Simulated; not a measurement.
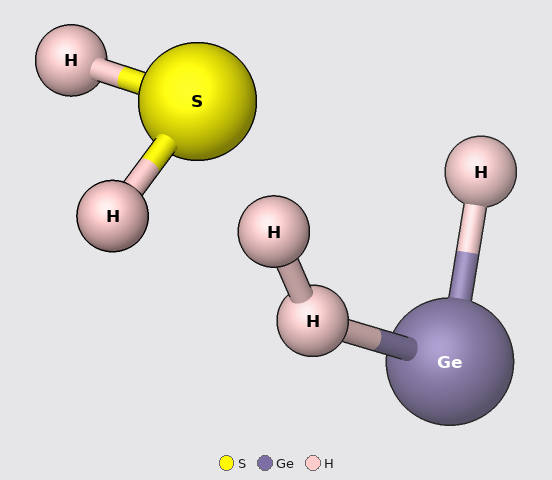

Charge +1, singlet. The geometry was computed by an optimisation with PBE0-D4/def2-TZVP. No frequency run is at hand to confirm it as a minimum. Properties computed with RKS PBE0-D4/def2-TZVPP.

What is the dispersion correction?

Answer. −7.0 kJ/mol.

Estimate the HOMO energy (Kohn–Sham orbital).

Answer. −12.30 eV.

What is the LUMO energy (Kohn–Sham orbital)?

Answer. −8.03 eV.

A run of the PBE0-D4/def2-TZVPP calculation behind this (7 atoms in its input) took 4.7 s (wall time) on 2 threads of AMD EPYC. The host was shared, so the time is rough. The program was a development build.
